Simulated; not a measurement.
# Molecular dynamics of SiH$_{6}$SO$_{3}$ (part 1 of 4)

System: SiH$_{6}$SO$_{3}$.
Method: RKS PBE-D4/def2-SVP.

It belongs to a series of runs on one base structure; here: dynamics from the highest image of the converged band. Figures and captions count atoms from 1; the log counts them from 0 in places.

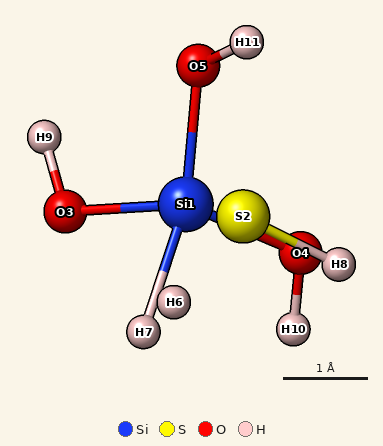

Figure 1. The structure as given in the input (ball-and-stick view, seen at an oblique angle; atoms are numbered from 1 in the order of the input). Bond lengths as drawn: H–O 0.97 to 0.98 Å, H–S 1.36 Å, H–Si 1.72 Å and O–Si 1.67 to 1.68 Å.

### Input file
```yaml
crystal:
  periodic: [false, false, false]
  atoms:
    - { symbol: Si, position_ang: [-0.146606, -0.327234, -0.212122] }
    - { symbol: S, position_ang: [1.568095, 1.332755, 0.800055] }
    - { symbol: O, position_ang: [-0.411913, -0.984126, -1.731073] }
    - { symbol: O, position_ang: [-1.464627, -0.037826, 0.770492] }
    - { symbol: O, position_ang: [0.717215, -1.589587, 0.471259] }
    - { symbol: H, position_ang: [0.491134, 1.435838, -0.475048] }
    - { symbol: H, position_ang: [-0.291971, 1.152014, -1.076297] }
    - { symbol: H, position_ang: [0.552389, 1.734948, 1.615165] }
    - { symbol: H, position_ang: [-0.119952, -1.917587, -1.733376] }
    - { symbol: H, position_ang: [-2.154869, 0.501595, 0.34517] }
    - { symbol: H, position_ang: [1.261107, -1.300792, 1.225874] }
basis:
  gaussian: { orbitals: def2-SVP }
hamiltonian:
  xc: pbe
  dispersion: d4
md:
  timestep: 0.5
  n_steps: 200
  ensemble: nve
  temperature: 100.0
  initial_velocities: maxwell_boltzmann
  seed: 8720
```

Launched with:
```bash
dft run input.yaml --threads 2 --pin off --max-ram 3072MiB --backend cpu --events-out ev --progress --plain --runs-dir out
```

### Log
```
Engine: dft, x86_64-unknown-linux-gnu
Functional definition: PBE
  parameter kappa = 0.804
  parameter beta = 0.06672455060314922
  exchange = pbe_x(kappa = kappa, mu = beta*pi^2/3)
  correlation = pbe_c(beta = beta)
1178 factors; their error is unknown
mean field evaluation 1: about -24914.3507 eV, gradient 8.8e1 eV
mean field evaluation 2: about -24859.3588 eV, gradient 1.8e2 eV
mean field evaluation 4: about -24927.2647 eV, gradient 1.2e1 eV
mean field evaluation 8: about -24927.6682 eV, gradient 1.1e-1 eV
mean field evaluation 16: about -24927.6036 eV, gradient 1.8e-3 eV
mean field -24927.60360271 eV, -916.0725358631 hartree, gradient 3.5e-5 eV, S^2 0.000000; 0 other end points of the search recorded, 0 dependent functions left out
the calculation of the forces begins
reference -24927.60363498 eV, -916.0725370490 hartree; 30, 30 occupied and 78, 78 virtual orbitals, 1178 factors
md step     0: t =     0.00 fs  T =   100.0 K  F+E_penalty+E_count = -24927.85747850 eV  E_kin = 0.116334 eV  conserved = -24927.74114450 eV  (29 SCF iters)
these checks for a lower state are left out or cut short: starts, cluster_reference, orbital_swaps, neighbouring_geometries, increment
1178 factors; their error is unknown
mean field -24927.60194694 eV, -916.0724750146 hartree, gradient 1.8e-5 eV, S^2 0.000000; 0 other end points of the search recorded, 0 dependent functions left out
the calculation of the forces begins
reference -24927.60197924 eV, -916.0724762017 hartree; 30, 30 occupied and 78, 78 virtual orbitals, 1178 factors
md step     1: t =     0.50 fs  T =    98.5 K  F+E_penalty+E_count = -24927.85573474 eV  E_kin = 0.114621 eV  conserved = -24927.74111332 eV  (30 SCF iters)
[... from here on the SCF iterations and repeated set-up lines of each step are left out, up to the last step ...]
md step     2: t =     1.00 fs  T =    94.5 K  F+E_penalty+E_count = -24927.85096055 eV  E_kin = 0.109927 eV  conserved = -24927.74103349 eV  (30 SCF iters)
md step     3: t =     1.50 fs  T =    88.9 K  F+E_penalty+E_count = -24927.84440412 eV  E_kin = 0.103464 eV  conserved = -24927.74094033 eV  (30 SCF iters)
md step     4: t =     2.00 fs  T =    83.1 K  F+E_penalty+E_count = -24927.83752995 eV  E_kin = 0.096660 eV  conserved = -24927.74086997 eV  (30 SCF iters)
md step     5: t =     2.50 fs  T =    77.9 K  F+E_penalty+E_count = -24927.83145155 eV  E_kin = 0.090606 eV  conserved = -24927.74084564 eV  (30 SCF iters)
md step     6: t =     3.00 fs  T =    73.7 K  F+E_penalty+E_count = -24927.82655994 eV  E_kin = 0.085689 eV  conserved = -24927.74087098 eV  (30 SCF iters)
md step     7: t =     3.50 fs  T =    70.1 K  F+E_penalty+E_count = -24927.82246649 eV  E_kin = 0.081537 eV  conserved = -24927.74092905 eV  (30 SCF iters)
md step     8: t =     4.00 fs  T =    66.4 K  F+E_penalty+E_count = -24927.81827379 eV  E_kin = 0.077286 eV  conserved = -24927.74098767 eV  (30 SCF iters)
md step     9: t =     4.50 fs  T =    62.0 K  F+E_penalty+E_count = -24927.81308098 eV  E_kin = 0.072069 eV  conserved = -24927.74101197 eV  (30 SCF iters)
md step    10: t =     5.00 fs  T =    56.3 K  F+E_penalty+E_count = -24927.80652729 eV  E_kin = 0.065547 eV  conserved = -24927.74098012 eV  (30 SCF iters)
md step    11: t =     5.50 fs  T =    50.1 K  F+E_penalty+E_count = -24927.79912313 eV  E_kin = 0.058226 eV  conserved = -24927.74089731 eV  (30 SCF iters)
md step    12: t =     6.00 fs  T =    44.1 K  F+E_penalty+E_count = -24927.79215939 eV  E_kin = 0.051361 eV  conserved = -24927.74079797 eV  (30 SCF iters)
md step    13: t =     6.50 fs  T =    39.9 K  F+E_penalty+E_count = -24927.78717060 eV  E_kin = 0.046440 eV  conserved = -24927.74073079 eV  (30 SCF iters)
md step    14: t =     7.00 fs  T =    38.2 K  F+E_penalty+E_count = -24927.78519144 eV  E_kin = 0.044461 eV  conserved = -24927.74073062 eV  (30 SCF iters)
md step    15: t =     7.50 fs  T =    39.0 K  F+E_penalty+E_count = -24927.78622422 eV  E_kin = 0.045427 eV  conserved = -24927.74079728 eV  (30 SCF iters)
md step    16: t =     8.00 fs  T =    41.6 K  F+E_penalty+E_count = -24927.78924193 eV  E_kin = 0.048347 eV  conserved = -24927.74089509 eV  (30 SCF iters)
md step    17: t =     8.50 fs  T =    44.5 K  F+E_penalty+E_count = -24927.79272992 eV  E_kin = 0.051755 eV  conserved = -24927.74097495 eV  (30 SCF iters)
md step    18: t =     9.00 fs  T =    46.8 K  F+E_penalty+E_count = -24927.79543841 eV  E_kin = 0.054437 eV  conserved = -24927.74100150 eV  (30 SCF iters)
md step    19: t =     9.50 fs  T =    48.1 K  F+E_penalty+E_count = -24927.79693146 eV  E_kin = 0.055962 eV  conserved = -24927.74096950 eV  (30 SCF iters)
md step    20: t =    10.00 fs  T =    48.8 K  F+E_penalty+E_count = -24927.79768468 eV  E_kin = 0.056785 eV  conserved = -24927.74090006 eV  (30 SCF iters)
md step    21: t =    10.50 fs  T =    49.8 K  F+E_penalty+E_count = -24927.79875949 eV  E_kin = 0.057931 eV  conserved = -24927.74082847 eV  (30 SCF iters)
md step    22: t =    11.00 fs  T =    52.0 K  F+E_penalty+E_count = -24927.80125584 eV  E_kin = 0.060468 eV  conserved = -24927.74078761 eV  (30 SCF iters)
md step    23: t =    11.50 fs  T =    55.9 K  F+E_penalty+E_count = -24927.80579779 eV  E_kin = 0.065002 eV  conserved = -24927.74079539 eV  (30 SCF iters)
md step    24: t =    12.00 fs  T =    61.4 K  F+E_penalty+E_count = -24927.81224831 eV  E_kin = 0.071399 eV  conserved = -24927.74084954 eV  (30 SCF iters)
md step    25: t =    12.50 fs  T =    67.8 K  F+E_penalty+E_count = -24927.81974751 eV  E_kin = 0.078820 eV  conserved = -24927.74092782 eV  (30 SCF iters)
md step    26: t =    13.00 fs  T =    74.0 K  F+E_penalty+E_count = -24927.82706423 eV  E_kin = 0.086068 eV  conserved = -24927.74099585 eV  (30 SCF iters)
md step    27: t =    13.50 fs  T =    79.2 K  F+E_penalty+E_count = -24927.83313957 eV  E_kin = 0.092120 eV  conserved = -24927.74101982 eV  (30 SCF iters)
md step    28: t =    14.00 fs  T =    83.1 K  F+E_penalty+E_count = -24927.83761036 eV  E_kin = 0.096628 eV  conserved = -24927.74098285 eV  (31 SCF iters)
md step    29: t =    14.50 fs  T =    86.1 K  F+E_penalty+E_count = -24927.84105881 eV  E_kin = 0.100161 eV  conserved = -24927.74089751 eV  (31 SCF iters)
md step    30: t =    15.00 fs  T =    89.4 K  F+E_penalty+E_count = -24927.84480797 eV  E_kin = 0.104004 eV  conserved = -24927.74080375 eV  (31 SCF iters)
md step    31: t =    15.50 fs  T =    94.2 K  F+E_penalty+E_count = -24927.85029967 eV  E_kin = 0.109549 eV  conserved = -24927.74075083 eV  (30 SCF iters)
md step    32: t =    16.00 fs  T =   101.1 K  F+E_penalty+E_count = -24927.85834810 eV  E_kin = 0.117580 eV  conserved = -24927.74076797 eV  (29 SCF iters)
md step    33: t =    16.50 fs  T =   109.9 K  F+E_penalty+E_count = -24927.86869592 eV  E_kin = 0.127849 eV  conserved = -24927.74084672 eV  (29 SCF iters)
md step    34: t =    17.00 fs  T =   119.6 K  F+E_penalty+E_count = -24927.88014004 eV  E_kin = 0.139193 eV  conserved = -24927.74094673 eV  (29 SCF iters)
md step    35: t =    17.50 fs  T =   129.0 K  F+E_penalty+E_count = -24927.89114571 eV  E_kin = 0.150125 eV  conserved = -24927.74102047 eV  (30 SCF iters)
md step    36: t =    18.00 fs  T =   137.1 K  F+E_penalty+E_count = -24927.90058005 eV  E_kin = 0.159542 eV  conserved = -24927.74103833 eV  (29 SCF iters)
md step    37: t =    18.50 fs  T =   143.7 K  F+E_penalty+E_count = -24927.90817614 eV  E_kin = 0.167176 eV  conserved = -24927.74100035 eV  (29 SCF iters)
md step    38: t =    19.00 fs  T =   149.2 K  F+E_penalty+E_count = -24927.91454489 eV  E_kin = 0.173615 eV  conserved = -24927.74093032 eV  (29 SCF iters)
md step    39: t =    19.50 fs  T =   154.7 K  F+E_penalty+E_count = -24927.92081054 eV  E_kin = 0.179949 eV  conserved = -24927.74086129 eV  (29 SCF iters)
md step    40: t =    20.00 fs  T =   161.0 K  F+E_penalty+E_count = -24927.92809139 eV  E_kin = 0.187270 eV  conserved = -24927.74082092 eV  (30 SCF iters)
md step    41: t =    20.50 fs  T =   168.7 K  F+E_penalty+E_count = -24927.93705873 eV  E_kin = 0.196237 eV  conserved = -24927.74082172 eV  (29 SCF iters)
md step    42: t =    21.00 fs  T =   177.8 K  F+E_penalty+E_count = -24927.94773270 eV  E_kin = 0.206875 eV  conserved = -24927.74085781 eV  (29 SCF iters)
md step    43: t =    21.50 fs  T =   188.0 K  F+E_penalty+E_count = -24927.95957140 eV  E_kin = 0.218663 eV  conserved = -24927.74090801 eV  (29 SCF iters)
md step    44: t =    22.00 fs  T =   198.5 K  F+E_penalty+E_count = -24927.97180844 eV  E_kin = 0.230865 eV  conserved = -24927.74094346 eV  (29 SCF iters)
md step    45: t =    22.50 fs  T =   208.9 K  F+E_penalty+E_count = -24927.98390656 eV  E_kin = 0.242966 eV  conserved = -24927.74094045 eV  (29 SCF iters)
md step    46: t =    23.00 fs  T =   219.2 K  F+E_penalty+E_count = -24927.99592546 eV  E_kin = 0.255031 eV  conserved = -24927.74089407 eV  (29 SCF iters)
md step    47: t =    23.50 fs  T =   230.2 K  F+E_penalty+E_count = -24928.00859588 eV  E_kin = 0.267771 eV  conserved = -24927.74082473 eV  (29 SCF iters)
md step    48: t =    24.00 fs  T =   242.6 K  F+E_penalty+E_count = -24928.02299856 eV  E_kin = 0.282227 eV  conserved = -24927.74077193 eV  (29 SCF iters)
md step    49: t =    24.50 fs  T =   257.2 K  F+E_penalty+E_count = -24928.03995765 eV  E_kin = 0.299185 eV  conserved = -24927.74077301 eV  (28 SCF iters, 3 dispersion substeps)
md step    50: t =    25.00 fs  T =   273.9 K  F+E_penalty+E_count = -24928.05947520 eV  E_kin = 0.318636 eV  conserved = -24927.74083880 eV  (28 SCF iters, 3 dispersion substeps)
md step    51: t =    25.50 fs  T =   291.9 K  F+E_penalty+E_count = -24928.08057116 eV  E_kin = 0.339628 eV  conserved = -24927.74094334 eV  (28 SCF iters, 3 dispersion substeps)
md step    52: t =    26.00 fs  T =   310.0 K  F+E_penalty+E_count = -24928.10167510 eV  E_kin = 0.360637 eV  conserved = -24927.74103836 eV  (28 SCF iters, 3 dispersion substeps)
md step    53: t =    26.50 fs  T =   326.9 K  F+E_penalty+E_count = -24928.12136611 eV  E_kin = 0.380287 eV  conserved = -24927.74107950 eV  (28 SCF iters, 3 dispersion substeps)
md step    54: t =    27.00 fs  T =   342.1 K  F+E_penalty+E_count = -24928.13905536 eV  E_kin = 0.398006 eV  conserved = -24927.74104917 eV  (28 SCF iters, 3 dispersion substeps)
md step    55: t =    27.50 fs  T =   356.1 K  F+E_penalty+E_count = -24928.15526476 eV  E_kin = 0.414303 eV  conserved = -24927.74096206 eV  (28 SCF iters, 3 dispersion substeps)
md step    56: t =    28.00 fs  T =   370.1 K  F+E_penalty+E_count = -24928.17140658 eV  E_kin = 0.430552 eV  conserved = -24927.74085503 eV  (28 SCF iters, 3 dispersion substeps)
md step    57: t =    28.50 fs  T =   385.5 K  F+E_penalty+E_count = -24928.18920919 eV  E_kin = 0.448439 eV  conserved = -24927.74076972 eV  (28 SCF iters, 3 dispersion substeps)
md step    58: t =    29.00 fs  T =   403.4 K  F+E_penalty+E_count = -24928.21005412 eV  E_kin = 0.469315 eV  conserved = -24927.74073896 eV  (28 SCF iters, 3 dispersion substeps)
md step    59: t =    29.50 fs  T =   424.4 K  F+E_penalty+E_count = -24928.23446494 eV  E_kin = 0.493691 eV  conserved = -24927.74077393 eV  (28 SCF iters, 3 dispersion substeps)
md step    60: t =    30.00 fs  T =   447.9 K  F+E_penalty+E_count = -24928.26191929 eV  E_kin = 0.521056 eV  conserved = -24927.74086303 eV  (28 SCF iters, 3 dispersion substeps)
md step    61: t =    30.50 fs  T =   472.8 K  F+E_penalty+E_count = -24928.29102853 eV  E_kin = 0.550053 eV  conserved = -24927.74097525 eV  (28 SCF iters, 3 dispersion substeps)
md step    62: t =    31.00 fs  T =   497.7 K  F+E_penalty+E_count = -24928.32002687 eV  E_kin = 0.578957 eV  conserved = -24927.74106985 eV  (29 SCF iters, 3 dispersion substeps)
md step    63: t =    31.50 fs  T =   521.2 K  F+E_penalty+E_count = -24928.34740462 eV  E_kin = 0.606292 eV  conserved = -24927.74111266 eV  (28 SCF iters, 3 dispersion substeps)
md step    64: t =    32.00 fs  T =   542.7 K  F+E_penalty+E_count = -24928.37243816 eV  E_kin = 0.631347 eV  conserved = -24927.74109152 eV  (28 SCF iters, 3 dispersion substeps)
md step    65: t =    32.50 fs  T =   562.5 K  F+E_penalty+E_count = -24928.39537410 eV  E_kin = 0.654350 eV  conserved = -24927.74102438 eV  (28 SCF iters, 3 dispersion substeps)
md step    66: t =    33.00 fs  T =   581.3 K  F+E_penalty+E_count = -24928.41715143 eV  E_kin = 0.676199 eV  conserved = -24927.74095201 eV  (28 SCF iters, 3 dispersion substeps)
md step    67: t =    33.50 fs  T =   599.9 K  F+E_penalty+E_count = -24928.43878346 eV  E_kin = 0.697868 eV  conserved = -24927.74091566 eV  (28 SCF iters, 3 dispersion substeps)
md step    68: t =    34.00 fs  T =   618.7 K  F+E_penalty+E_count = -24928.46073835 eV  E_kin = 0.719805 eV  conserved = -24927.74093325 eV  (28 SCF iters, 3 dispersion substeps)
md step    69: t =    34.50 fs  T =   637.5 K  F+E_penalty+E_count = -24928.48267649 eV  E_kin = 0.741687 eV  conserved = -24927.74098997 eV  (28 SCF iters, 3 dispersion substeps)
md step    70: t =    35.00 fs  T =   655.6 K  F+E_penalty+E_count = -24928.50367987 eV  E_kin = 0.762629 eV  conserved = -24927.74105089 eV  (28 SCF iters, 3 dispersion substeps)
md step    71: t =    35.50 fs  T =   672.0 K  F+E_penalty+E_count = -24928.52279191 eV  E_kin = 0.781709 eV  conserved = -24927.74108320 eV  (28 SCF iters, 3 dispersion substeps)
md step    72: t =    36.00 fs  T =   686.3 K  F+E_penalty+E_count = -24928.53952527 eV  E_kin = 0.798451 eV  conserved = -24927.74107396 eV  (28 SCF iters, 3 dispersion substeps)
md step    73: t =    36.50 fs  T =   698.9 K  F+E_penalty+E_count = -24928.55406815 eV  E_kin = 0.813036 eV  conserved = -24927.74103229 eV  (28 SCF iters, 3 dispersion substeps)
md step    74: t =    37.00 fs  T =   710.2 K  F+E_penalty+E_count = -24928.56713720 eV  E_kin = 0.826155 eV  conserved = -24927.74098232 eV  (28 SCF iters, 3 dispersion substeps)
md step    75: t =    37.50 fs  T =   720.9 K  F+E_penalty+E_count = -24928.57960003 eV  E_kin = 0.838651 eV  conserved = -24927.74094924 eV  (28 SCF iters, 3 dispersion substeps)
md step    76: t =    38.00 fs  T =   731.6 K  F+E_penalty+E_count = -24928.59206901 eV  E_kin = 0.851120 eV  conserved = -24927.74094910 eV  (28 SCF iters, 3 dispersion substeps)
md step    77: t =    38.50 fs  T =   742.4 K  F+E_penalty+E_count = -24928.60463400 eV  E_kin = 0.863651 eV  conserved = -24927.74098310 eV  (28 SCF iters, 3 dispersion substeps)
md step    78: t =    39.00 fs  T =   752.8 K  F+E_penalty+E_count = -24928.61683250 eV  E_kin = 0.875796 eV  conserved = -24927.74103697 eV  (28 SCF iters, 3 dispersion substeps)
md step    79: t =    39.50 fs  T =   762.3 K  F+E_penalty+E_count = -24928.62787242 eV  E_kin = 0.886788 eV  conserved = -24927.74108474 eV  (28 SCF iters, 3 dispersion substeps)
md step    80: t =    40.00 fs  T =   770.1 K  F+E_penalty+E_count = -24928.63704112 eV  E_kin = 0.895943 eV  conserved = -24927.74109799 eV  (28 SCF iters, 3 dispersion substeps)
md step    81: t =    40.50 fs  T =   776.3 K  F+E_penalty+E_count = -24928.64414977 eV  E_kin = 0.903091 eV  conserved = -24927.74105890 eV  (28 SCF iters, 3 dispersion substeps)
md step    82: t =    41.00 fs  T =   781.2 K  F+E_penalty+E_count = -24928.64980523 eV  E_kin = 0.908832 eV  conserved = -24927.74097286 eV  (29 SCF iters, 3 dispersion substeps)
md step    83: t =    41.50 fs  T =   786.1 K  F+E_penalty+E_count = -24928.65532124 eV  E_kin = 0.914449 eV  conserved = -24927.74087180 eV  (29 SCF iters, 3 dispersion substeps)
md step    84: t =    42.00 fs  T =   792.1 K  F+E_penalty+E_count = -24928.66222571 eV  E_kin = 0.921424 eV  conserved = -24927.74080213 eV  (28 SCF iters, 3 dispersion substeps)
md step    85: t =    42.50 fs  T =   800.1 K  F+E_penalty+E_count = -24928.67155472 eV  E_kin = 0.930755 eV  conserved = -24927.74080019 eV  (28 SCF iters, 3 dispersion substeps)
md step    86: t =    43.00 fs  T =   810.1 K  F+E_penalty+E_count = -24928.68330521 eV  E_kin = 0.942435 eV  conserved = -24927.74087024 eV  (28 SCF iters, 3 dispersion substeps)
md step    87: t =    43.50 fs  T =   821.3 K  F+E_penalty+E_count = -24928.69637697 eV  E_kin = 0.955397 eV  conserved = -24927.74098004 eV  (28 SCF iters, 3 dispersion substeps)
md step    88: t =    44.00 fs  T =   832.1 K  F+E_penalty+E_count = -24928.70906133 eV  E_kin = 0.967982 eV  conserved = -24927.74107940 eV  (28 SCF iters, 3 dispersion substeps)
md step    89: t =    44.50 fs  T =   841.3 K  F+E_penalty+E_count = -24928.71980660 eV  E_kin = 0.978680 eV  conserved = -24927.74112650 eV  (28 SCF iters, 3 dispersion substeps)
md step    90: t =    45.00 fs  T =   848.2 K  F+E_penalty+E_count = -24928.72786076 eV  E_kin = 0.986755 eV  conserved = -24927.74110619 eV  (28 SCF iters, 3 dispersion substeps)
md step    91: t =    45.50 fs  T =   853.1 K  F+E_penalty+E_count = -24928.73350991 eV  E_kin = 0.992478 eV  conserved = -24927.74103203 eV  (28 SCF iters, 3 dispersion substeps)
md step    92: t =    46.00 fs  T =   857.0 K  F+E_penalty+E_count = -24928.73787254 eV  E_kin = 0.996937 eV  conserved = -24927.74093592 eV  (28 SCF iters, 3 dispersion substeps)
md step    93: t =    46.50 fs  T =   860.9 K  F+E_penalty+E_count = -24928.74240267 eV  E_kin = 1.001549 eV  conserved = -24927.74085378 eV  (28 SCF iters, 3 dispersion substeps)
md step    94: t =    47.00 fs  T =   866.1 K  F+E_penalty+E_count = -24928.74832673 eV  E_kin = 1.007514 eV  conserved = -24927.74081297 eV  (27 SCF iters, 3 dispersion substeps)
md step    95: t =    47.50 fs  T =   872.8 K  F+E_penalty+E_count = -24928.75621473 eV  E_kin = 1.015390 eV  conserved = -24927.74082428 eV  (28 SCF iters, 3 dispersion substeps)
md step    96: t =    48.00 fs  T =   881.0 K  F+E_penalty+E_count = -24928.76581842 eV  E_kin = 1.024940 eV  conserved = -24927.74087866 eV  (28 SCF iters, 3 dispersion substeps)
md step    97: t =    48.50 fs  T =   889.9 K  F+E_penalty+E_count = -24928.77622543 eV  E_kin = 1.035276 eV  conserved = -24927.74094976 eV  (28 SCF iters, 3 dispersion substeps)
md step    98: t =    49.00 fs  T =   898.5 K  F+E_penalty+E_count = -24928.78628076 eV  E_kin = 1.045277 eV  conserved = -24927.74100398 eV  (28 SCF iters, 3 dispersion substeps)
md step    99: t =    49.50 fs  T =   906.1 K  F+E_penalty+E_count = -24928.79511592 eV  E_kin = 1.054101 eV  conserved = -24927.74101526 eV  (28 SCF iters, 3 dispersion substeps)
md step   100: t =    50.00 fs  T =   912.5 K  F+E_penalty+E_count = -24928.80254818 eV  E_kin = 1.061568 eV  conserved = -24927.74098004 eV  (28 SCF iters, 3 dispersion substeps)
md step   101: t =    50.50 fs  T =   918.2 K  F+E_penalty+E_count = -24928.80912675 eV  E_kin = 1.068205 eV  conserved = -24927.74092222 eV  (28 SCF iters, 3 dispersion substeps)
md step   102: t =    51.00 fs  T =   924.0 K  F+E_penalty+E_count = -24928.81576369 eV  E_kin = 1.074884 eV  conserved = -24927.74088014 eV  (28 SCF iters, 3 dispersion substeps)
md step   103: t =    51.50 fs  T =   930.3 K  F+E_penalty+E_count = -24928.82314511 eV  E_kin = 1.082262 eV  conserved = -24927.74088318 eV  (28 SCF iters, 3 dispersion substeps)
md step   104: t =    52.00 fs  T =   937.3 K  F+E_penalty+E_count = -24928.83128666 eV  E_kin = 1.090356 eV  conserved = -24927.74093106 eV  (28 SCF iters, 3 dispersion substeps)
```

Run time: the PBE-D4/def2-SVP dynamics run behind this (11 atoms in its input) took 6.7 min on 2 threads of Intel Xeon Platinum 8259CL (Skylake/Cascade Lake), with a peak memory of 0.17 GiB. The host was shared with other jobs. The program was a development build.
